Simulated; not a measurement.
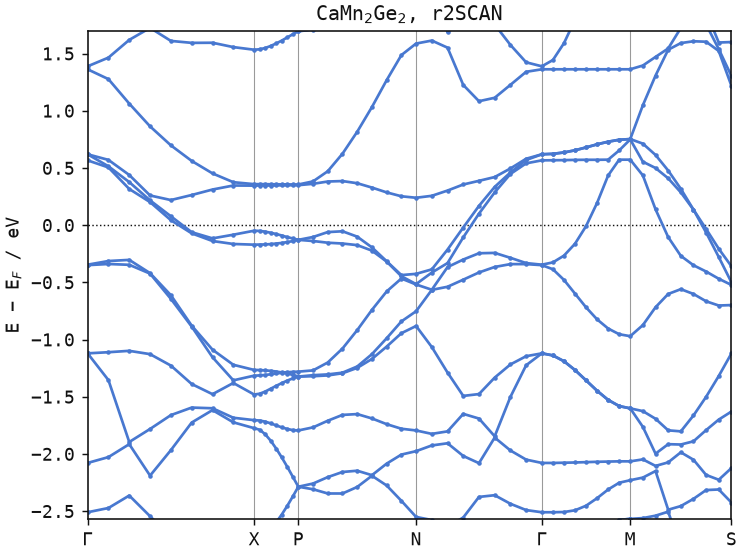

Figure made from data computed with an electronic-structure code.

Band structure. Energies are counted from the Fermi level. The path runs straight from each named point to the next.

**What lattice type does the k path imply?**

A body-centred tetragonal lattice: the path Γ–X–P–N–Γ–M–S runs through the special points of its Brillouin zone.

Input of the run:

```
crystal:
  lattice:
    - [0.0, 3.930683, 0.0]
    - [3.930683, 0.0, 0.0]
    - [1.965341, 1.965341, -5.237404]
  atoms:
    - { symbol: Ge, position: [0.375, 0.375, 0.25] }
    - { symbol: Ge, position: [0.625, 0.625, 0.75] }
    - { symbol: Mn, position: [0.75, 0.25, 0.5] }
    - { symbol: Mn, position: [0.25, 0.75, 0.5] }
    - { symbol: Ca, position: [0.0, 0.0, 0.0] }
  symmetry: { tolerance: 0.0003 }
kpoints:
  mp_grid: { grid: [9, 9, 7], shift: [0, 0, 0] }
  band_path:
    path:
      - [0.0, 0.0, 0.0]
      - [0.5, 0.5, 0.5]
      - [0.5, 0.5, 0.25]
      - [0.0, 0.5, 0.0]
      - [0.0, 0.0, 0.0]
      - [0.0, 0.0, -0.5]
      - [0.0, 0.42959331, -0.28520334]
    npoints: 8
magnetization:
  spin_polarized: false
scf:
  occupations: { method: fermi_dirac }
  lower_state_search: "off"
  max_iter: 200
hamiltonian:
  pseudopotentials: { kind: paw }
  xc: r2scan
basis:
  ecutwfc: 500
  fft_grid_basis: typed
output:
  forces: true
  stress: true
  eigenvalues: true
  bader: true
  populations: true
  elf: true
  write_potential: true
  volumetric_format: npy
  dos:
    e_range: [-12, 8]
    de: 0.05
    projected: { site_lists: { Ca: [Ca], Ge: [Ge], Mn: [Mn] } }
checkpoint:
  read: saved_state
```

**Metal, semiconductor or insulator?**

A metal: 3 bands cross the Fermi level along this path.

**By band count a gap could open at this filling. What closes it?**

The last band that the electron count would fill rises to 0.75 eV above the Fermi level at M, leaving holes there, and the next band dips to 0.44 eV below it between P and N, holding electrons: an overlap of 1.19 eV.

The run has no spin polarisation, so a magnetic state may lie lower. The structure was built from a prototype or by substitution, so it need not be a known phase.

Time and hardware: the run behind this (5 atoms in its input) needed 3.1 min of wall time on one thread (processor not recorded). The program was a development build.
